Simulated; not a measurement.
# Neighbours in SbAs, shell by shell

SbAs in the hexagonal space group P6₃mc, a = 4.864 Å and c = 6.010 Å. This is the relaxed structure, by PBEsol.

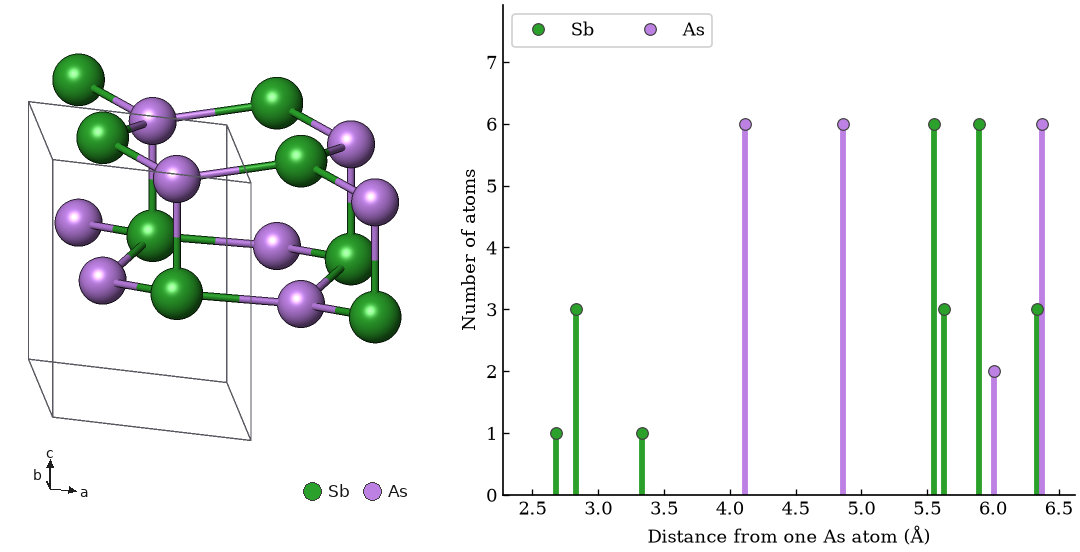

Counting outward from one As, the atoms come in shells: 1 Sb at 2.68 Å, 3 Sb at 2.83 Å, 1 Sb at 3.33 Å and 6 As at 4.11 Å. A pair distribution function has its peaks at these distances, each broadened by the atoms' motion. The nearest other As atoms lie 4.11 Å away, 1.54 times as far as the first shell.

| distance (Å) | element | atoms |
| --- | --- | --- |
| 2.677 | Sb | 1 |
| 2.827 | Sb | 3 |
| 3.334 | Sb | 1 |
| 4.113 | As | 6 |
| 4.864 | As | 6 |
| 5.552 | Sb | 6 |
| 5.626 | Sb | 3 |
| 5.897 | Sb | 6 |
| 6.010 | As | 2 |
| 6.338 | Sb | 3 |
| 6.370 | As | 6 |

This arrangement was built for the calculation; it isn't taken from a measured crystal.

Cost of the run (cell relaxation, PBEsol, SbAs, 4 atoms, k-mesh 12×12×6, cutoff 420 eV): 36 s of wall time on 4 threads of Arm Neoverse V1, shared host.
